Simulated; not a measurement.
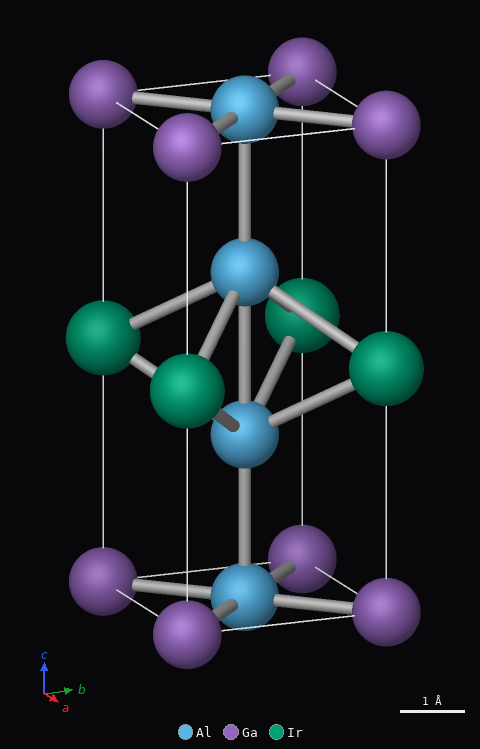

We look at a ball-and-stick model of the crystal slightly off an axis. Atoms at the boundary of the conventional unit cell (the box) are drawn once for each face, edge or corner they touch. Cell: a = 3.38 Å, b = 3.38 Å, c = 7.90 Å, α = 90.00°, β = 90.00°, γ = 90.00°.

Provenance: a random cell made by a generator, so it need not be a real form of the compound. Earlier steps of the study may have refined or changed the cell and positions. A calculation with the program used it as input.

### Give a description of the structure.

The solid is Al3GaIr. It belongs to space group P4/mmm (No. 123) and has a primitive tetragonal lattice. Atoms per cell: 5 (3 Al, 1 Ga, 1 Ir). Ga is coordinated by four Al in a square planar arrangement at about 2.4 Å. Each Ir has eight Al in a distorted cubic arrangement at about 2.7 Å. Al takes two kinds of site: 2h with four Ir and two Al (about 2.7 Å to Ir, 2.6 Å to Al); 1c with four Ga and two Al in a distorted octahedral arrangement (about 2.4 Å to Ga, 2.6 Å to Al). The bonds build a three-dimensional framework.

Calculation details: DFT PBE, scalar-relativistic, plane waves, PAW; wavefunction cutoff 420 eV, k-points on a 12×12×6 grid, Gaussian smearing of 0.1 eV, no spin polarisation.

### Predict the gap.

A metal: bands cross the Fermi level.

### What does a Bader analysis give?

Al +0.82 to +1.23 e; Ga -0.94 e; Ir -2.34 e.

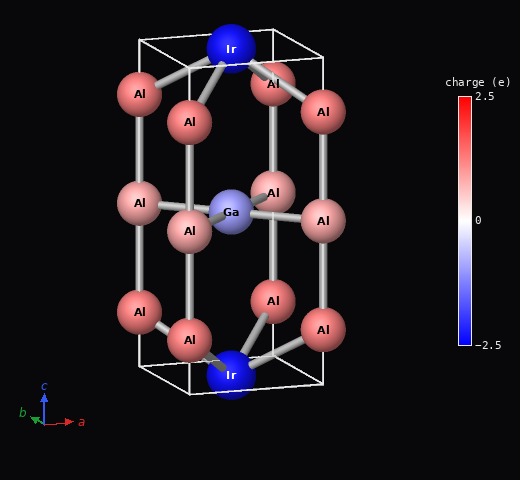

The atoms coloured by those charges. The run's cell of 5 atoms is drawn, so axes and origin can differ from the first picture.

### Is the structure in equilibrium?

Yes. The largest force is 0.01 eV/Å. The pressure is 0.0 GPa, close to zero.
